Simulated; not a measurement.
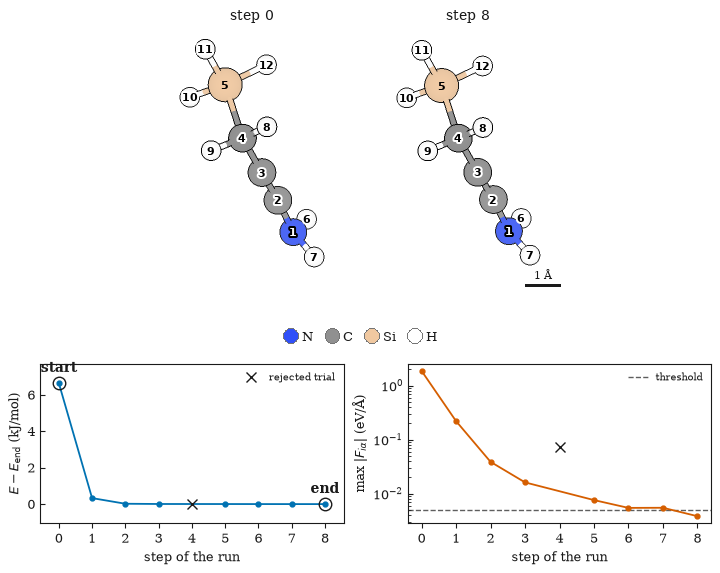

First and last geometry of a relaxation of C₃H₇NSi, with the history of the run. The picture is a ball-and-stick view, seen from a free direction.

The start comes from PBE-D4/def2-SVP.

All numbers below come from an electronic-structure code, RKS PBE0-D4/def2-TZVP.

Input file:
```yaml
crystal:
  periodic: [false, false, false]
  atoms:
    - {symbol: N, position_ang: [1.313818, 2.643886, -0.471727]}
    - {symbol: C, position_ang: [0.957528, 1.404028, -0.064309]}
    - {symbol: C, position_ang: [0.675776, 0.253079, 0.262761]}
    - {symbol: C, position_ang: [0.280815, -1.103712, 0.600814]}
    - {symbol: Si, position_ang: [-1.375820, -1.542842, -0.243939]}
    - {symbol: H, position_ang: [0.539035, 3.254208, -0.750817]}
    - {symbol: H, position_ang: [1.972436, 3.135898, 0.140911]}
    - {symbol: H, position_ang: [0.145949, -1.251237, 1.696956]}
    - {symbol: H, position_ang: [1.030221, -1.858521, 0.269235]}
    - {symbol: H, position_ang: [-1.233335, -1.444540, -1.736965]}
    - {symbol: H, position_ang: [-1.778364, -2.949460, 0.119014]}
    - {symbol: H, position_ang: [-2.451058, -0.595887, 0.212265]}
basis:
  gaussian: {orbitals: def2-TZVP}
hamiltonian: {xc: pbe0, dispersion: d4}
relax: {f_tol: 0.005, max_steps: 150}
```

Run as
```bash
dft run in.yaml --threads 4 --pin off --events-out ev --progress --plain --max-ram 10444MiB
```

Did the run converge, and what did it change?

Answer. It converged. The energy falls by 6.65 kJ/mol in 7 accepted moves (8 points after the start). The largest force component goes from 1.9 to 0.0038 eV/Å. The line search rejected the trial step at point 4 of the run, counted from 0. The largest move after the best rigid fit is that of H7, 0.057 Å. By element the largest moves are H 0.057 Å, N 0.033 Å, C 0.028 Å, Si 0.026 Å. Among the contacts that change: C2–C3 1.229 → 1.205 Å, C4–Si5 1.911 → 1.888 Å, Si5–H11 1.507 → 1.489 Å, C4–H8 1.114 → 1.096 Å. Cost: 25 s on 4 threads of AMD EPYC 7B13, with other jobs on the host.
